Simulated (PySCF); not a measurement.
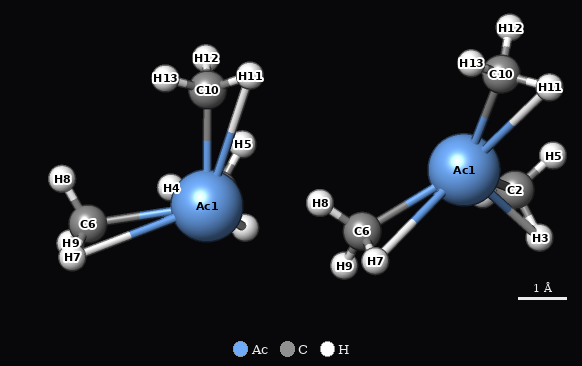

Two geometries of C3H9Ac, drawn at one scale. One is the start of a relaxation, the other its converged end. A ball-and-stick model, seen from a free direction.

Computed with PySCF, RKS PBE, Ac Stuttgart RSC 1997 with ECP60, C def2-SVP, H def2-SVP; non-relativistic Hamiltonian with scalar-relativistic core potentials; density fitting. Set-up: symmetry kept (C3).

**Which one is relaxed?**

The left one is the relaxed one. The start is a saddle point found before, displaced along its imaginary mode. Over 17 geometry steps the energy falls by 41.4 kJ/mol. The largest force component goes from 0.37 to 0.011 eV/Å. The atom that moves furthest after the best rigid fit is Ac1 (1.18 Å). Largest moves by element: Ac 1.18 Å, H 0.90 Å, C 0.39 Å. Among the contacts that change: Ac1–C10 2.608 → 2.550 Å, Ac1–H11 3.128 → 3.177 Å, C10–H11 1.136 → 1.116 Å, C10–H12 1.131 → 1.115 Å. Among the angles between lasting bonds that change: C2–Ac1–C6 119.7° → 98.2°, Ac1–C10–H11 106.6° → 114.3°, Ac1–C10–H12 117.9° → 111.1°. Cost: 2.6 min on 4 threads of Arm Neoverse V1, with other jobs on the host, peak memory 3.2 GiB.
